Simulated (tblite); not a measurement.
# C6H11FSSi: geometry relaxation (part 1 of 3)

The run: geometry relaxation of C6H11FSSi. Method and program: GFN2-xTB geometry optimisation, gas phase (tblite 0.8.0).

It belongs to a series of runs on one base structure; here: H on C replaced by cPr.

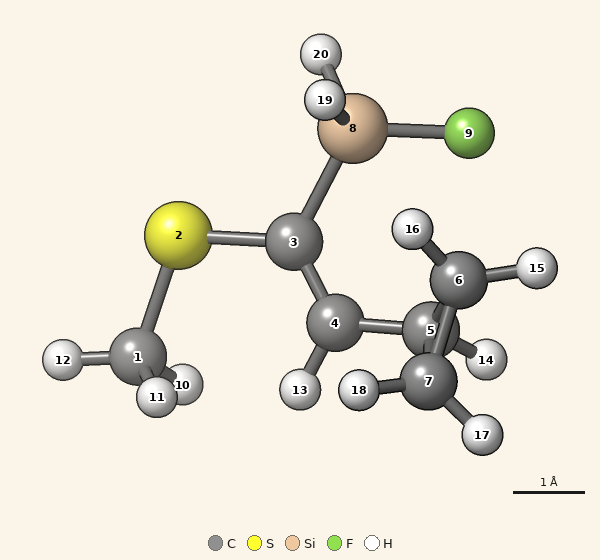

**Figure 1.** The structure as given in the input (ball-and-stick view, seen at a tilt; atoms are numbered from 1 in the order of the input). Bond lengths as drawn: C–C 1.33 to 1.54 Å, C–H 1.09 to 1.13 Å, C–S 1.79 to 1.84 Å, C–Si 1.85 Å, F–Si 1.66 Å and H–Si 1.48 Å.

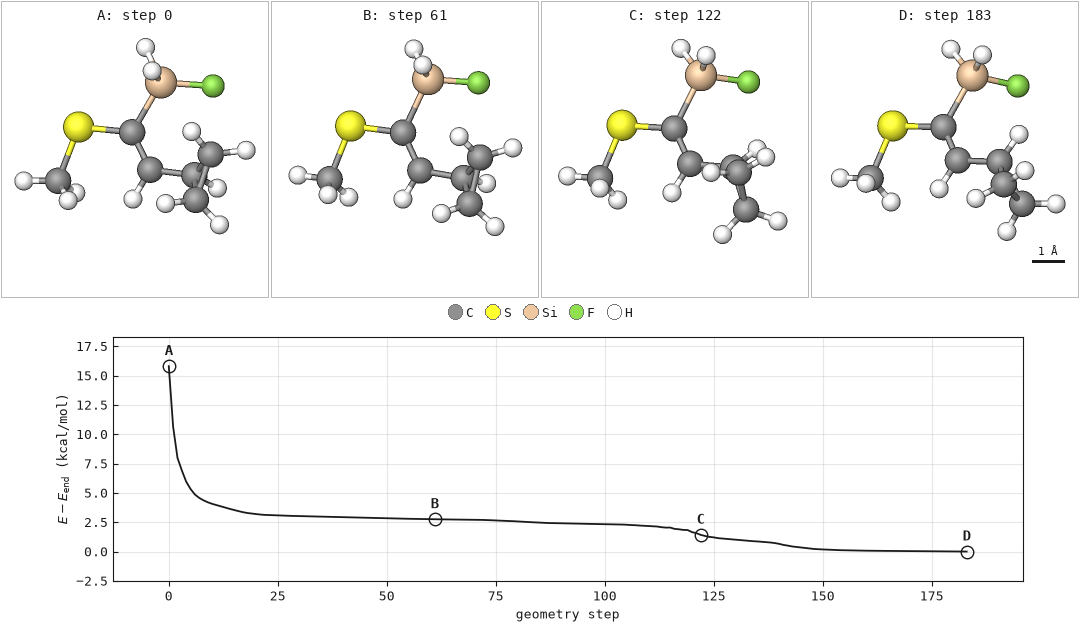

**Figure 2.** Frames of the relaxation (ball-and-stick view, seen at a tilt) above the curves, on which the letters mark them (steps are counted from 0).

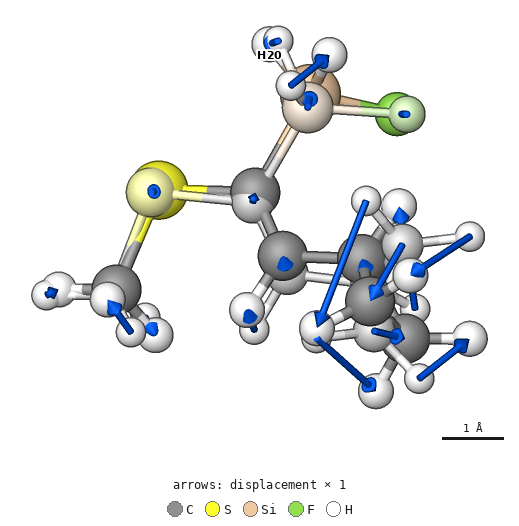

**Figure 3.** Start (faint) and end (solid) with the displacements as blue arrows, at true length (ball-and-stick view, seen at a tilt). The two geometries are laid on each other by the best rigid fit. H16 moves most after the best rigid fit: 2.33 Å. By element the largest moves are H 2.33 Å, C 1.27 Å, F 1.13 Å, Si 0.71 Å, S 0.31 Å. Among the contacts that change: C6–H15 1.128 → 1.079 Å, Si8–F9 1.664 → 1.615 Å, C5–H14 1.120 → 1.082 Å, C3–Si8 1.851 → 1.888 Å. Among the angles that change: C4–C5–C7 110.8° → 119.3°, H19–Si8–H20 107.6° → 115.1°, H17–C7–H18 120.6° → 113.7°. The energy falls by 15.8 kcal/mol in 183 geometry steps. Largest force component: 1.3 eV/Å at the start, 0.008 eV/Å at the end. (Atoms are counted from 1 in the order of the input.)

The input that produced these results follows, with the program's output.

### Input file
```
{"job": {"kind": "relax", "xc": "GFN2-xTB", "basis": "xTB"}, "charge": 0, "multiplicity": 1}
C      3.156700    -0.479800    -1.210200
S      2.442900     1.099000    -0.598000
C      0.812200     0.723800     0.038200
C      0.288100    -0.501200    -0.009900
C     -1.056500    -0.845800     0.508000
C     -2.291100    -0.119500     0.072400
C     -1.943000    -1.421100    -0.610700
Si    -0.143600     2.147400     0.735400
F     -1.229400     1.719700     1.921300
H      3.343700    -1.078900    -0.284300
H      2.361900    -1.016900    -1.781900
H      4.056300    -0.317700    -1.805700
H      0.872000    -1.340700    -0.412700
H     -1.087900    -1.480900     1.430500
H     -3.129000    -0.183900     0.825100
H     -2.239800     0.774400    -0.560400
H     -2.489900    -2.317900    -0.320700
H     -1.590100    -1.288600    -1.652500
H     -0.886600     2.752700    -0.398900
H      0.747700     3.186500     1.292500
```

The first line tells a small driver script what to run in tblite; the rest is the geometry in Å.

Command:
```bash
OMP_NUM_THREADS=1 python <driver script> task.json out
```

### What the program printed
```
step      E/eV     max force
  0    -765.97818    1.650
  1    -766.20224    0.897
  2    -766.31737    0.717
  3    -766.36358    0.718
  4    -766.40536    0.544
  5    -766.43229    0.372
  6    -766.45271    0.284
  7    -766.46532    0.233
  8    -766.47433    0.190
  9    -766.48165    0.243
 10    -766.48737    0.215
 11    -766.49181    0.153
 12    -766.49629    0.202
 13    -766.50111    0.174
 14    -766.50576    0.149
 15    -766.50996    0.168
 16    -766.51402    0.164
 17    -766.51785    0.152
 18    -766.52087    0.130
 19    -766.52304    0.094
 20    -766.52488    0.114
 21    -766.52665    0.099
 22    -766.52796    0.072
 23    -766.52867    0.047
 24    -766.52913    0.056
 25    -766.52968    0.063
 26    -766.53037    0.053
 27    -766.53104    0.055
 28    -766.53156    0.058
 29    -766.53197    0.052
 30    -766.53239    0.045
 31    -766.53282    0.051
 32    -766.53320    0.039
 33    -766.53354    0.047
 34    -766.53396    0.056
 35    -766.53449    0.056
 36    -766.53505    0.062
 37    -766.53549    0.043
 38    -766.53577    0.037
 39    -766.53601    0.034
 40    -766.53628    0.047
 41    -766.53658    0.048
 42    -766.53692    0.043
 43    -766.53733    0.056
 44    -766.53782    0.052
 45    -766.53838    0.063
 46    -766.53891    0.056
 47    -766.53934    0.046
 48    -766.53971    0.049
 49    -766.54010    0.048
 50    -766.54052    0.054
 51    -766.54095    0.052
 52    -766.54135    0.040
 53    -766.54172    0.045
 54    -766.54205    0.039
 55    -766.54233    0.045
 56    -766.54256    0.040
 57    -766.54280    0.056
 58    -766.54308    0.051
 59    -766.54362    0.042
 60    -766.54384    0.036
 61    -766.54412    0.031
 62    -766.54430    0.035
 63    -766.54455    0.044
 64    -766.54483    0.051
 65    -766.54512    0.036
 66    -766.54534    0.026
 67    -766.54550    0.027
 68    -766.54564    0.028
 69    -766.54579    0.025
 70    -766.54597    0.027
 71    -766.54620    0.039
 72    -766.54652    0.049
 73    -766.54703    0.065
 74    -766.54773    0.066
 75    -766.54852    0.054
 76    -766.54926    0.057
 77    -766.54997    0.055
 78    -766.55063    0.077
 79    -766.55118    0.122
 80    -766.55219    0.066
 81    -766.55327    0.042
 82    -766.55411    0.048
 83    -766.55484    0.071
 84    -766.55571    0.076
 85    -766.55693    0.048
 86    -766.55758    0.044
 87    -766.55797    0.051
 88    -766.55826    0.049
 89    -766.55862    0.038
 90    -766.55906    0.036
 91    -766.55934    0.030
 92    -766.55963    0.033
 93    -766.55988    0.042
 94    -766.56020    0.045
 95    -766.56065    0.040
 96    -766.56110    0.035
 97    -766.56145    0.036
 98    -766.56174    0.039
 99    -766.56201    0.039
100    -766.56231    0.033
101    -766.56262    0.039
102    -766.56293    0.044
103    -766.56324    0.054
104    -766.56367    0.059
105    -766.56435    0.075
106    -766.56548    0.081
107    -766.56608    0.139
108    -766.56731    0.075
109    -766.56810    0.057
110    -766.56881    0.066
111    -766.56947    0.103
112    -766.57088    0.138
113    -766.57346    0.134
114    -766.57491    0.228
115    -766.57473    0.215
116    -766.57959    0.134
117    -766.58110    0.088
118    -766.58341    0.099
119    -766.58388    0.354
120    -766.59160    0.174
121    -766.59540    0.120
122    -766.60173    0.255
123    -766.60587    0.123
124    -766.60913    0.089
125    -766.61105    0.090
126    -766.61396    0.154
127    -766.61540    0.145
128    -766.61703    0.092
129    -766.61866    0.111
130    -766.61967    0.210
131    -766.62134    0.096
132    -766.62274    0.106
133    -766.62420    0.090
134    -766.62513    0.088
135    -766.62602    0.077
136    -766.62734    0.094
137    -766.62861    0.100
138    -766.63002    0.110
139    -766.63205    0.101
140    -766.63498    0.107
141    -766.63898    0.114
142    -766.64156    0.160
143    -766.64466    0.109
144    -766.64652    0.104
145    -766.64863    0.088
146    -766.65000    0.102
147    -766.65221    0.088
148    -766.65394    0.076
149    -766.65498    0.077
150    -766.65564    0.092
151    -766.65639    0.088
152    -766.65717    0.061
153    -766.65797    0.047
154    -766.65834    0.043
155    -766.65872    0.038
156    -766.65917    0.034
157    -766.65947    0.032
158    -766.65981    0.029
159    -766.66006    0.036
160    -766.66027    0.046
161    -766.66052    0.042
162    -766.66075    0.023
163    -766.66090    0.024
164    -766.66101    0.025
165    -766.66111    0.025
166    -766.66125    0.022
167    -766.66140    0.029
168    -766.66157    0.036
169    -766.66179    0.042
170    -766.66201    0.034
171    -766.66219    0.032
172    -766.66233    0.022
173    -766.66248    0.029
174    -766.66266    0.037
175    -766.66287    0.029
176    -766.66305    0.029
177    -766.66316    0.023
178    -766.66323    0.020
179    -766.66329    0.017
180    -766.66336    0.018
181    -766.66341    0.016
182    -766.66345    0.015
183    -766.66347    0.008
```

### Trajectory as extended XYZ (Å, eV, eV/Å), 24 of the 184 frames kept, from step=0 to step=183
```
20
Properties=species:S:1:pos:R:3:forces:R:3 step=0 energy=-765.97818
C     3.1567   -0.4798   -1.2102   -1.0920  -0.9510   0.7910
S     2.4429    1.0990   -0.5980   -0.0290   0.2360  -0.1850
C     0.8122    0.7238    0.0382    0.5180  -0.9030  -0.2190
C     0.2881   -0.5012   -0.0099    0.5330  -0.1660   0.3880
C    -1.0565   -0.8458    0.5080   -0.0130  -1.2000  -0.9500
C    -2.2911   -0.1195    0.0724   -1.0120  -0.6000   0.7210
C    -1.9430   -1.4211   -0.6107    0.1100   0.5010   0.3590
Si   -0.1436    2.1474    0.7354   -0.6860   1.2830   0.5600
F    -1.2294    1.7197    1.9213    1.0260   0.4130  -0.9320
H     3.3437   -1.0789   -0.2843    0.2340   0.3520  -0.8490
H     2.3619   -1.0169   -1.7819    0.7890   0.5060   0.1150
H     4.0563   -0.3177   -1.8057   -0.3880   0.1590   0.3190
H     0.8720   -1.3407   -0.4127   -0.4020   0.2450   0.2570
H    -1.0879   -1.4809    1.4305    0.1050   0.9300  -0.7110
H    -3.1290   -0.1839    0.8251    0.8950   0.4790  -1.0610
H    -2.2398    0.7744   -0.5604   -0.0570  -0.4480   0.6670
H    -2.4899   -2.3179   -0.3207    0.0580   0.3040  -0.6250
H    -1.5901   -1.2886   -1.6525   -0.2990  -0.5680   0.8690
H    -0.8866    2.7527   -0.3989   -0.0040  -0.1430   0.4250
H     0.7477    3.1865    1.2925   -0.2850  -0.4300   0.0640
20
Properties=species:S:1:pos:R:3:forces:R:3 step=8 energy=-766.47433
C     3.0955   -0.4920   -1.1634    0.0960   0.0600  -0.0730
S     2.4220    1.1102   -0.6115    0.0780  -0.1200   0.0370
C     0.8315    0.7096    0.0539   -0.1810   0.0060  -0.0570
C     0.3170   -0.5176    0.0132   -0.1150   0.0040  -0.0140
C    -1.0491   -0.9003    0.4478   -0.0580  -0.1420  -0.0440
C    -2.3016   -0.1619    0.0826    0.0260  -0.0680  -0.1260
C    -1.9673   -1.4530   -0.6090   -0.0790   0.0350  -0.0060
Si   -0.1021    2.2214    0.6908    0.0100   0.1170  -0.0300
F    -1.1235    1.7704    1.8531    0.0490   0.0320   0.0250
H     3.3729   -1.1015   -0.3062   -0.1300   0.0130  -0.0240
H     2.3851   -0.9984   -1.8112    0.0010   0.0210   0.0580
H     3.9866   -0.2591   -1.7380    0.0320   0.0850   0.0230
H     0.8764   -1.3586   -0.3798    0.0550   0.0170   0.0790
H    -1.0627   -1.4060    1.4076    0.0020  -0.0470   0.0180
H    -3.1084   -0.1380    0.8017    0.0850  -0.0820  -0.0160
H    -2.2333    0.7511   -0.4895    0.0410  -0.0880  -0.0430
H    -2.5480   -2.3464   -0.4083    0.0580   0.1710   0.0010
H    -1.6219   -1.3755   -1.6356   -0.0890  -0.0760   0.1500
H    -0.9368    2.7747   -0.3731    0.0570   0.0720   0.0680
H     0.7626    3.1814    1.3522    0.0620  -0.0090  -0.0270
20
Properties=species:S:1:pos:R:3:forces:R:3 step=16 energy=-766.51402
C     3.0964   -0.4759   -1.1638   -0.0090   0.0370   0.0100
S     2.4038    1.1021   -0.5669    0.1140  -0.0040  -0.1060
C     0.7756    0.7179    0.0131    0.0410  -0.0250   0.1100
C     0.2969   -0.5241    0.0116   -0.0130  -0.0170  -0.0200
C    -1.0583   -0.9403    0.4318   -0.0520  -0.0330   0.0240
C    -2.2931   -0.1838    0.0693   -0.0870  -0.0570  -0.1270
C    -1.9935   -1.4849   -0.6139   -0.0060   0.0160   0.0060
Si   -0.0825    2.2635    0.6773   -0.0280  -0.0020  -0.0180
F    -1.0725    1.8082    1.8628   -0.0390   0.0120   0.0530
H     3.3388   -1.1140   -0.3186    0.0140   0.0040   0.0030
H     2.3971   -0.9723   -1.8303    0.0020   0.0760  -0.0400
H     3.9996   -0.2115   -1.7078   -0.0410  -0.0010   0.0660
H     0.9066   -1.3542   -0.3208    0.0550  -0.0400  -0.0140
H    -1.0695   -1.4358    1.3952    0.0140  -0.0850   0.0540
H    -3.0908   -0.1636    0.7942   -0.0320   0.0690  -0.0140
H    -2.2015    0.7170   -0.5154   -0.0170   0.0180   0.0180
H    -2.6080   -2.3478   -0.3923    0.1070   0.0590  -0.0060
H    -1.6521   -1.4349   -1.6401   -0.0780  -0.0560   0.0570
H    -0.9272    2.8631   -0.3472    0.0120   0.0720   0.0110
H     0.8290    3.1820    1.3396    0.0440  -0.0420  -0.0680
20
Properties=species:S:1:pos:R:3:forces:R:3 step=24 energy=-766.52913
C     3.0949   -0.4619   -1.1625   -0.0180   0.0380   0.0020
S     2.3958    1.1082   -0.5629    0.0270   0.0130   0.0100
C     0.7697    0.7102    0.0281   -0.0180   0.0040  -0.0130
C     0.2933   -0.5337    0.0184    0.0040  -0.0080   0.0040
C    -1.0659   -0.9573    0.4285   -0.0130   0.0030   0.0030
C    -2.2992   -0.1953    0.0580   -0.0260  -0.0220  -0.0440
C    -2.0058   -1.5021   -0.6133    0.0070  -0.0100   0.0070
Si   -0.0819    2.2682    0.6744    0.0220   0.0050   0.0050
F    -1.0625    1.8397    1.8788   -0.0210   0.0160  -0.0050
H     3.3177   -1.1181   -0.3253   -0.0280   0.0060  -0.0150
H     2.4047   -0.9287   -1.8589    0.0260  -0.0010  -0.0210
H     4.0128   -0.1907   -1.6758   -0.0120  -0.0020   0.0220
H     0.9221   -1.3579   -0.2969   -0.0140  -0.0370  -0.0230
H    -1.0753   -1.4719    1.3845   -0.0100   0.0160   0.0190
H    -3.1053   -0.1496    0.7732    0.0050   0.0010   0.0100
H    -2.1940    0.7035   -0.5292    0.0160  -0.0050  -0.0060
H    -2.6129   -2.3614   -0.3690    0.0220   0.0070   0.0120
H    -1.6848   -1.4812   -1.6452   -0.0020   0.0190   0.0220
H    -0.9116    2.9321   -0.3233   -0.0050  -0.0390   0.0010
H     0.8827    3.1586    1.2960    0.0370  -0.0040   0.0110
```

Time and hardware: the GFN2-xTB geometry optimisation behind this (20 atoms in its input) needed 2.9 s of wall time on one thread of Arm Neoverse N1, with a peak memory of 0.18 GiB. The host was shared with other jobs.
